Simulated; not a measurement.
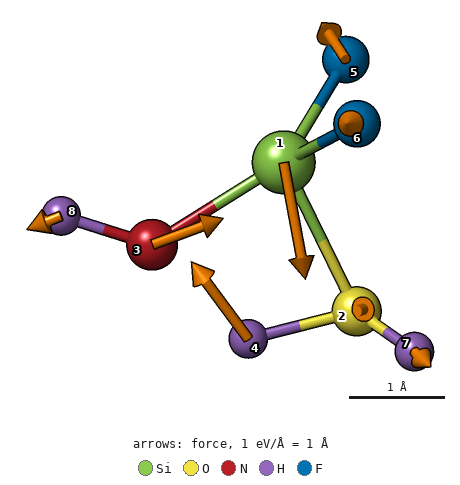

Starting geometry of SiNH3OF2 with the computed forces as orange arrows. A ball-and-stick model, seen face on.

The reaction that was planned forms O2–H4 and breaks Si1–O2, N3–H4 (atoms numbered from 1 in input order).

Level of theory: RKS PBE0-D4/def2-SVP. Set-up: held fixed: the distance between atoms 2 (O) and 4 (H), the distance between atoms 1 (Si) and 2 (O), the distance between atoms 3 (N) and 4 (H), counting from 1; force threshold 0.04 eV/Å; at most 150 steps.

### Is this structure relaxed? If not, where do the atoms go?

It isn't relaxed: the largest force vector, on Si1, is 1.27 eV/Å. The final displacements follow the starting forces only in part (cosine between the two patterns 0.54). F5 moves most after the best rigid fit: 0.10 Å. By element the largest moves are F 0.10 Å, N 0.07 Å, H 0.06 Å, Si 0.05 Å, O 0.03 Å. Among the contacts that change: Si1–N3 1.639 → 1.620 Å, Si1–F5 1.595 → 1.605 Å, Si1–F6 1.604 → 1.612 Å, O2–H7 0.960 → 0.968 Å. Among the angles between lasting bonds that change: Si1–N3–H8 130.2° → 138.7°, N3–Si1–F5 131.7° → 126.5°, F5–Si1–F6 98.2° → 102.6°. The energy falls by 9.99 kJ/mol in 5 geometry steps. The largest force component left free by the constraints goes from 0.71 to 0.039 eV/Å. The run took 12 s on 4 threads of Arm Neoverse N1, with other jobs on the host.
